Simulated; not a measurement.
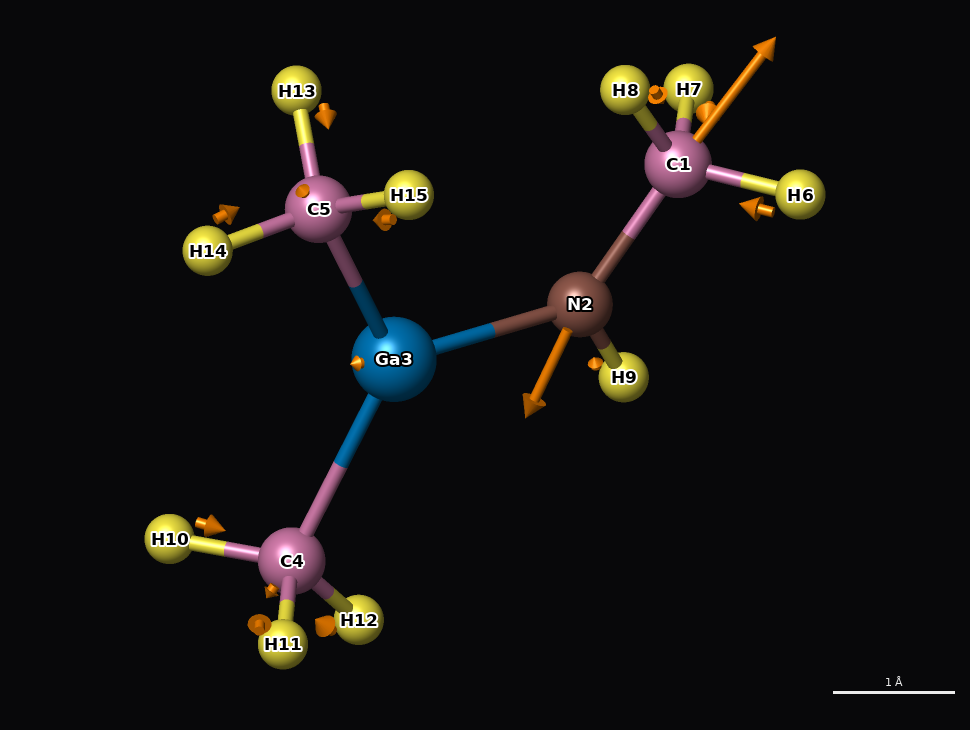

Arrows show the forces on the atoms, 3 Å of arrow for 1 eV/Å; forces under a tenth of the largest aren't drawn. Level of theory: ωB97M-V/def2-TZVPP.

On which atom is the force largest, and how large is it?

On C1: 0.37 eV/Å.

Along which bond is the force strongest?

C1–N2, now 1.442 Å: the forces push its atoms apart, so a first step downhill lengthens it.

Cost: a run of the wB97M-V/def2-TZVPP single point behind this (15 atoms in its input) needed 5.5 s on one NVIDIA H100 GPU, with 2 threads of AMD EPYC 7R13. The host and GPU were shared, so the time is rough. The program was a development build.
